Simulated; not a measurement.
Rh₂O₃: single-point calculation

Rh₂O₃ (10 atoms in the cell), computed with DFT, r2SCAN+rVV10, plane waves, PAW, no spin polarisation.

The structure was built on a prototype by a generator. The geometry comes from this level: r2scan-rvv10.

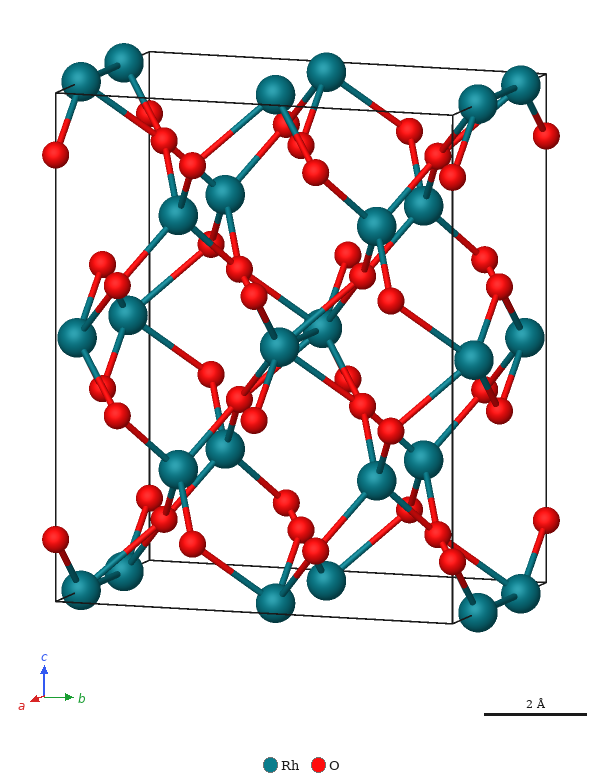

The structure as given in the input (ball-and-stick view of the cell 4 times as large as that of the calculation, set on its symmetry axes, seen slightly off an axis). Near neighbours in the crystal (not all of them lie inside the picture): Rh has 4 O at 2.00 Å; Rh has 6 O at 1.93 to 2.21 Å and 1 Rh at 2.50 Å; O has 4 Rh at 2.00 to 2.21 Å; O has 2 Rh at 1.93 Å.

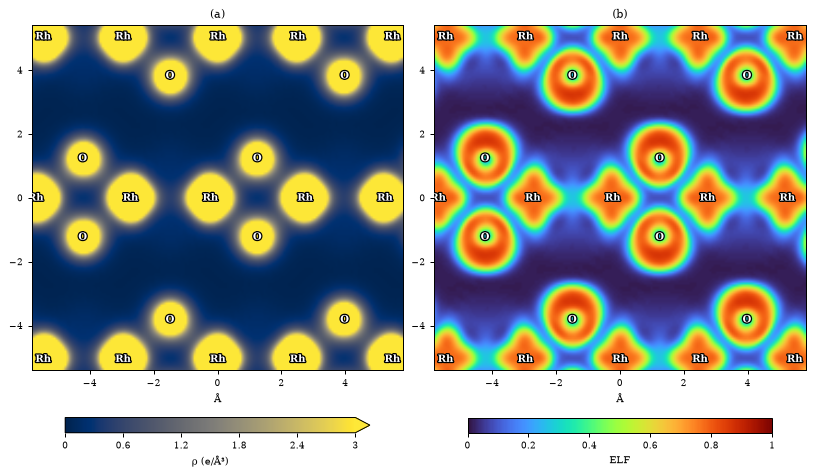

(a) valence pseudo-density; (b) ELF on the (010) plane of the conventional cell. Atoms in the plane: Rh and O. Rh–O (1.93 Å): the density is about 1 e/Å³ at the midpoint; the ELF is about 0.20 at the midpoint. Rh–Rh (2.50 Å): the density is about 0.51 e/Å³ at the midpoint; the ELF is about 0.25 at the midpoint. Away from the nuclei the density in this plane falls to 0.03 e/Å³ at its lowest. The strong features right at Rh lie inside the PAW spheres (semicore, d or f shells) and say nothing about bonding. In a PAW calculation such maps are meaningful between the atoms, not at the nuclei.

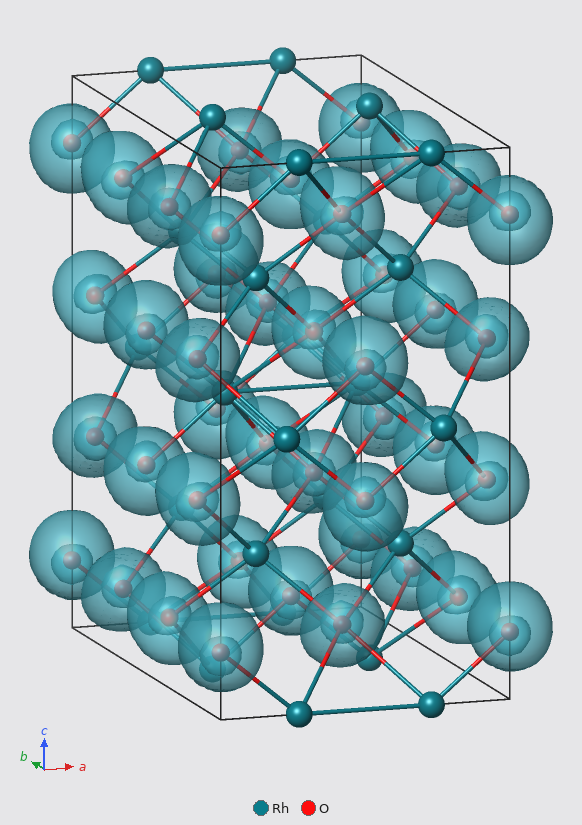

Isosurface of the ELF at 0.7 (cyan), seen slightly off an axis. Only the valence region is drawn (cores and ρ < 0.01 e/Å³ removed). Sticks mark near contacts. The outline is the cell set on symmetry axes. Values along the shortest contacts: Rh–O (1.93 Å): the ELF is about 0.20 at the midpoint. Rh–Rh (2.50 Å): the ELF is about 0.25 at the midpoint.

The input and output of the run follow.

## Input
```yaml
crystal:
  lattice:
    - [0.0, 2.7344026146, 5.0524472918]
    - [4.1343371853, 0.0, 5.0524472918]
    - [4.1343371853, 2.7344026146, 0.0]
  atoms:
    - { symbol: Rh, position: [0.75, 0.75, 0.75] }
    - { symbol: Rh, position: [0.25, 0.25, 0.25] }
    - { symbol: Rh, position: [0.2713428919, 0.7286571081, 0.2713428919] }
    - { symbol: Rh, position: [0.7286571081, 0.2713428919, 0.7286571081] }
    - { symbol: O, position: [0.2168078713, 0.5272998441, 0.7831921287] }
    - { symbol: O, position: [0.4727001559, 0.7831921287, 0.5272998441] }
    - { symbol: O, position: [0.7831921287, 0.4727001559, 0.2168078713] }
    - { symbol: O, position: [0.5272998441, 0.2168078713, 0.4727001559] }
    - { symbol: O, position: [0.8780064916, 0.8780064916, 0.1219935084] }
    - { symbol: O, position: [0.1219935084, 0.1219935084, 0.8780064916] }
kpoints:
  mp_grid: { grid: [8, 8, 8] }
  band_path:
    path:
      - [0.0, 0.0, 0.0]
      - [0.0, -0.5, -0.5]
      - [0.5, 0.0, -0.5]
      - [0.5, 0.5, 0.0]
      - [0.4325839822, 0.0, 0.4325839822]
      - [0.5674160178, 0.0, -0.4325839822]
      - [0.213866681, -0.5, -0.286133319]
      - [0.786133319, 0.5, 0.286133319]
      - [0.5, 0.0, 0.0]
    npoints: 1
hamiltonian:
  xc: r2scan
  dispersion: rvv10
scf:
  occupations: { method: fermi_dirac, width: 0.03 }
  n_extra_bands: 6
output:
  forces: true
  stress: true
  eigenvalues: true
  write_density: true
  write_potential: true
  elf: true
  volumetric_format: npy
```

Launch command:
```bash
dft run input.yaml --threads 4 --pin off --max-ram 4608MiB --backend cpu --events-out ev --progress --plain --runs-dir out
```

## What the program printed
```
scf.n_extra_bands = 6 over 52 filled bands (N_el = 104.0): the run solves 58 bands
Engine: dft, aarch64-unknown-linux-gnu
Pseudopotentials: kind: paw
Pseudopotential: Rh, paw, valence charge 17, recommended cutoff 500 eV (meta_gga), Rh.paw
Pseudopotential: O, paw, valence charge 6, recommended cutoff 500 eV (meta_gga), O.paw
Functional definition: r2SCAN+rVV10
  parameter k0 = 0.174
  parameter k1 = 0.065
  parameter a1 = 4.9479
  exchange = r2scan_x(k0 = k0, k1 = k1, a1 = a1)
  correlation = r2scan_c + rvv10(11.95, 0.0093)
Crystal: 10 atoms, lattice volume = 114.235 Å³
Basis set: ecut = 500 eV, 2905 PW (Γ), exchange–correlation on 192×216×180 points (64 copies of the dense FFT grid, shifted against one another)
Bands: 58, of which v1, the nominal top of the filled ones, is band 52 counted from 1 (51 counted from 0)
Symmetry: 8 space group operations
Space group: Fmmm (ITA 69), of the structure as read, at distance tolerance 4.9e-5 Å
k-points: 95 of 512
Non-local potential: Rh, projectors of the file, l = 0: 3, l = 1: 2, l = 2: 2, l = 3: 1
Non-local potential: O, projectors of the file, l = 0: 2, l = 1: 2, l = 2: 1
PAW form: soft (Blöchl's): semilocal exchange-correlation on the pseudo side does not see the compensation charge
rVV10 density: all electrons in the spheres
PAW frozen core: Rh, regenerated for the run's functional (the file was generated under x = pbe(κ = 0.804, μ = 0.2195149727645171), c = pbe(β = 0.06672455060314922))
PAW frozen core: O, regenerated for the run's functional (the file was generated under x = pbe(κ = 0.804, μ = 0.2195149727645171), c = pbe(β = 0.06672455060314922))
PAW one-centre angular grid: Rh, 590 points (default); XC on 160 Gauss nodes
PAW one-centre angular grid: O, 302 points (default); XC on 160 Gauss nodes
Initial density: superposition of atomic densities (neutral atoms: chi_scale 0, normalization atom), corrected by the library's trained network
Initial wavefunctions: pseudopotential atomic-orbital guess
Functional: x = r2scan, c = r2scan + rvv10(b = 11.95, C = 0.0093); τ floored in thin density (d = 2e-4 eV/Å³)
SCF iter   1: F=—  HF=-29049.522101 eV  |F-HF|=—  |Δ(HF+E_count)|=         —  Δρ=2.32e-2  dr2=2.66e-1  dr2_τ=3.89e-1  ethr=1.77e-3  ⟨swp⟩=6.0  Hψ=20119  notcnv=0
preconditioner: auto → LDOS  [metal: Δε(μ)=0.004 eV  Ē_g=7.518 eV  σ=0.030 eV  W_gap=0.03  n_scr=40 (ndim 8)  ℏωp=29.5 eV  f_vac=0.032  D(μ)=7.39/eV (n_scr^D=82)  β→1.0]
SCF iter   2: F=—  HF=-29049.640603 eV  |F-HF|=—  |Δ(HF+E_count)|=   1.19e-1  Δρ=9.90e-3  dr2=6.70e-2  dr2_τ=7.56e-3  ethr=2.56e-4  ⟨swp⟩=2.3  Hψ=11809  notcnv=0  defer=3
SCF iter   3: F=—  HF=-29049.626961 eV  |F-HF|=—  |Δ(HF+E_count)|=   1.36e-2  Δρ=3.72e-3  dr2=1.56e-2  dr2_τ=8.55e-4  ethr=6.44e-5  ⟨swp⟩=2.7  Hψ=10764  notcnv=0  defer=3
SCF iter   4: F=—  HF=-29049.624110 eV  |F-HF|=—  |Δ(HF+E_count)|=   2.85e-3  Δρ=1.54e-3  dr2=1.95e-3  dr2_τ=2.01e-4  ethr=1.50e-5  ⟨swp⟩=2.0  Hψ=9903  notcnv=0  defer=3
SCF iter   5: F=—  HF=-29049.623715 eV  |F-HF|=—  |Δ(HF+E_count)|=   3.95e-4  Δρ=3.63e-4  dr2=1.19e-4  dr2_τ=1.24e-5  ethr=1.87e-6  ⟨swp⟩=2.0  Hψ=9403  notcnv=0  defer=3
SCF iter   6: F=—  HF=-29049.623701 eV  |F-HF|=—  |Δ(HF+E_count)|=   1.41e-5  Δρ=9.48e-5  dr2=6.42e-6  dr2_τ=6.72e-7  ethr=1.14e-7  ⟨swp⟩=2.0  Hψ=8062  notcnv=0  defer=3
SCF iter   7: F=—  HF=-29049.623870 eV  |F-HF|=—  |Δ(HF+E_count)|=   1.69e-4  Δρ=1.86e-5  dr2=2.14e-7  dr2_τ=3.60e-8  ethr=6.17e-9  ⟨swp⟩=2.0  Hψ=8072  notcnv=0  defer=3
SCF iter   8: F=-29049.623870 eV  HF=-29049.623870 eV  |F-HF|=4.79e-9  |Δ(HF+E_count)|=   1.93e-8  Δρ=4.26e-6  dr2=1.21e-8  dr2_τ=1.88e-9  ethr=9.62e-11  ⟨swp⟩=8.2  Hψ=36769  notcnv=0
the search or the solves at the SCF's close seem to have found levels that the self-consistency loop had missed (the run counts 1). By its estimate they hold under 1e-12 electrons; where the run keeps them, the occupations were computed again with them
SCF 1 converged in 8 iterations: F = -29049.623870 eV  dr2 = 1.21e-8
  greatest PAW one-centre occupation: 1.002 electrons in one spin orbital (limit 2), on the Rh atom at site 1 (counted from 0), in its partial waves of l = 1
NSCF: frozen V_eff on 9 k-points
SCF converged after 8 iterations
Free energy (F): -29049.623870 eV
Harris-Foulkes:  -29049.623870 eV  (|F-HF|=4.79e-9)
Internal energy: -29049.601935 eV  (E = F + TS)
E sigma→0 (E₀):  -29049.612903 eV
Entropy (-TS):   -0.021935 eV (-2.193 meV/atom)
Fermi energy:    12.812959 eV
--- Per-component energies (eV) ---
  E_band       = -958.985413
  E_kinetic    = 3327.855307
  E_local      = -10328.715793  (includes V_loc(G=0)·N_el)
  E_nonlocal   = 1718.772111
  E_hartree    = 3692.620536
  E_xc         = -1286.468264
  E_vxc        = -1867.209128  (∫ρ·V_xc dr)
  E_paw        = -15375.003402  (= ΣΔE_a)
  E_vpaw       = -1317.906502  (= ΣTr[D̂ρ^β])
  E_aug_tail   = 0.006428  (compensation charges beyond the density's cutoff)
  E_vtau       = 122.969304  (kinetic-family band-sum trace: ∫τ·v_τ [+ j·A + Jᵃ·Aᵃ] dr)
  E_ewald      = -10796.997375
  E_core_change = -1.671483  (= ΣΔE_core)
  E_smearing   = -0.021935  (= −TS)
  E_closure    = 0.000000  (closes the sum)
  Σ components = -29049.623870   (vs F -29049.623870, Δ=0.00e0)
--- Forces (eV/Å), atoms counted from 1 ---
  atom   1  Rh     0.00000000     0.00000000     0.00000000
  atom   2  Rh    -0.00000000    -0.00000000     0.00000000
  atom   3  Rh     0.00000000    -0.01050454     0.00000000
  atom   4  Rh    -0.00000000     0.01050454     0.00000000
  atom   5  O      0.00032403    -0.00000000    -0.01244355
  atom   6  O      0.00032403    -0.00000000     0.01244355
  atom   7  O     -0.00032403     0.00000000     0.01244355
  atom   8  O     -0.00032403     0.00000000    -0.01244355
  atom   9  O      0.00000000    -0.00000000    -0.01053293
  atom  10  O     -0.00000000     0.00000000     0.01053293
  max |Σ_I F_I| component: 1.73e-18 eV/Å
--- Stress (GPa, compression-positive) ---
        0.029377       0.000000      -0.000000
        0.000000      -0.006016      -0.000000
       -0.000000      -0.000000      -0.040742
  P = ⅓ Tr σ = -0.0058 GPa (-0.058 kbar)
--- Band table (eV; the first three rows and the last of 95) ---
  k-point 0: bands = ["-68.5993", "-68.5758", "-68.5416", "-68.5410", "-36.3384", "-36.0959", "-35.8232", "-35.7653", "-35.7196", "-35.6945", "-35.6901", "-35.6444", "-35.4123", "-35.3663", "-35.2875", "-35.2338", "-8.3522", "-7.4568", "-7.3669", "-6.9428", "-6.9318", "-6.7814", "4.1219", "5.3939", "5.7998", "5.8158", "6.0645", "6.1033", "6.4222", "6.7004", "6.8014", "6.8539", "6.9779", "7.1133", "7.6470", "7.9823", "8.6530", "9.5135", "9.9485", "10.0399", "10.5164", "10.9426", "11.1416", "11.5103", "11.5360", "11.9548", "12.0808", "12.1839", "12.3293", "12.3514", "12.4444", "12.5956", "12.6449", "12.7764", "13.0000", "13.0361", "13.3412", "14.8298"]
  k-point 1: bands = ["-68.5984", "-68.5745", "-68.5430", "-68.5419", "-36.3265", "-36.0819", "-35.8358", "-35.7621", "-35.7343", "-35.6966", "-35.6894", "-35.6462", "-35.4105", "-35.3680", "-35.2869", "-35.2347", "-8.2987", "-7.4518", "-7.3751", "-6.9752", "-6.9562", "-6.7756", "4.2180", "5.4142", "5.7006", "5.8449", "5.9677", "6.0545", "6.4978", "6.7281", "6.8022", "6.9260", "7.0119", "7.2633", "7.7401", "7.9339", "8.7453", "9.3179", "9.7520", "10.0701", "10.1972", "11.0992", "11.1682", "11.2273", "11.4636", "11.7702", "11.8359", "12.0720", "12.1532", "12.2785", "12.5748", "12.7646", "12.8375", "12.9436", "13.1489", "13.3117", "13.4751", "14.7927"]
  k-point 2: bands = ["-68.5961", "-68.5709", "-68.5468", "-68.5441", "-36.2950", "-36.0418", "-35.8692", "-35.7758", "-35.7530", "-35.7026", "-35.6875", "-35.6508", "-35.4054", "-35.3729", "-35.2855", "-35.2371", "-8.1521", "-7.4457", "-7.3998", "-7.0558", "-7.0147", "-6.7654", "4.4715", "5.4402", "5.5690", "5.8189", "5.9153", "6.0743", "6.5109", "6.7131", "6.8583", "6.9534", "7.1790", "7.3934", "7.7859", "8.1076", "8.9372", "9.0386", "9.4109", "9.7744", "9.8655", "10.7377", "11.0075", "11.1506", "11.4680", "11.6569", "11.6861", "11.8637", "12.1647", "12.2707", "12.4488", "12.7080", "13.1301", "13.2150", "13.3823", "13.7105", "13.8278", "14.6672"]
  k-point 94: bands = ["-68.5990", "-68.5761", "-68.5416", "-68.5410", "-36.3384", "-36.0959", "-35.8230", "-35.7467", "-35.7200", "-35.7091", "-35.6930", "-35.6418", "-35.4090", "-35.3688", "-35.2909", "-35.2353", "-7.8441", "-7.7897", "-7.2314", "-7.1812", "-7.0832", "-6.7868", "4.8462", "5.5865", "5.8711", "5.8830", "5.9469", "5.9614", "6.4511", "6.4623", "6.7289", "6.8163", "6.8785", "7.3744", "7.4533", "7.5275", "8.8544", "9.3598", "9.6953", "10.2776", "10.5110", "10.9456", "11.0510", "11.0587", "11.1975", "11.3942", "11.4289", "11.5961", "12.1827", "12.2795", "12.3707", "12.5902", "13.0799", "13.3363", "13.5654", "13.6662", "14.2908", "14.9840"]
```

## File v_z.tsv
```
# z_ang	v_es[eV]	v_tot[eV]
# format = dft-planar-average/11
# xc	r2scan
# density_cutoff_ev	2500
# datasets	Rh=:simpson_from_first_knot:soft:shift=0	O=:simpson_from_first_knot:soft:shift=0
# lattice	0.000000000	2.734402615	5.052447292
# lattice	4.134337185	0.000000000	5.052447292
# lattice	4.134337185	2.734402615	0.000000000
# sites	10
# site	45	6.201505778	4.101603922	7.578670938
# site	45	2.067168593	1.367201307	2.526223646
# site	45	4.134337185	1.483921426	5.052447292
# site	45	4.134337185	3.984883803	5.052447292
# site	8	5.418015694	2.734402615	3.759565011
# site	8	5.418015694	2.734402615	6.345329572
# site	8	2.850658676	2.734402615	6.345329572
# site	8	2.850658676	2.734402615	3.759565011
# site	8	4.134337185	2.734402615	8.872163041
# site	8	4.134337185	2.734402615	1.232731542
0.000000	1.248546e1	2.302292e0
0.110151	1.232796e1	2.045883e0
0.220301	1.171358e1	1.154915e0
0.330452	1.046504e1	-5.151176e-1
0.440603	8.740038e0	-2.779592e0
0.550754	6.833586e0	-5.303947e0
0.660904	4.935899e0	-7.835802e0
0.771055	3.209511e0	-1.012891e1
0.881206	1.789244e0	-1.197611e1
0.991357	7.783482e-1	-1.325408e1
1.101507	2.318890e-1	-1.392831e1
1.211658	1.867477e-1	-1.399219e1
1.321809	6.177522e-1	-1.348927e1
1.431960	1.406737e0	-1.254094e1
1.542110	2.340433e0	-1.137593e1
1.652261	3.393744e0	-1.004264e1
1.762412	4.579047e0	-8.539466e0
1.872563	5.711097e0	-7.072369e0
1.982713	6.652753e0	-5.801510e0
2.092864	7.427093e0	-4.704939e0
2.203015	8.069057e0	-3.764576e0
2.313166	8.515018e0	-3.091316e0
2.423316	8.736974e0	-2.749689e0
2.533467	8.736974e0	-2.749689e0
2.643618	8.515018e0	-3.091316e0
2.753769	8.069057e0	-3.764576e0
2.863919	7.427093e0	-4.704939e0
2.974070	6.652753e0	-5.801510e0
3.084221	5.711097e0	-7.072369e0
3.194372	4.579047e0	-8.539466e0
3.304522	3.393744e0	-1.004264e1
3.414673	2.340433e0	-1.137593e1
3.524824	1.406737e0	-1.254094e1
3.634974	6.177522e-1	-1.348927e1
3.745125	1.867477e-1	-1.399219e1
3.855276	2.318890e-1	-1.392831e1
3.965427	7.783482e-1	-1.325408e1
4.075577	1.789244e0	-1.197611e1
4.185728	3.209511e0	-1.012891e1
4.295879	4.935899e0	-7.835802e0
4.406030	6.833586e0	-5.303947e0
4.516180	8.740038e0	-2.779592e0
4.626331	1.046504e1	-5.151176e-1
4.736482	1.171358e1	1.154915e0
4.846633	1.232796e1	2.045883e0
```

## Results in brief

| quantity | value |
| --- | --- |
| outcome | converged |
| space group (tolerance 0.01 Å) | Fmmm (69) |
| electrons treated | 104 |
| free energy | −29049.6239 eV |
| Fermi energy | 12.813 eV |
| band gap | none (metallic) |
| pressure | −0.01 GPa |
| largest force (length of the vector) | 0.012 eV/Å |
| hardware | 4 threads of Arm Neoverse V2, 24 GiB of memory available, shared host |
| wall time | 28 s (CPU time 1.8 min) |
| peak memory | 1.3 GiB |
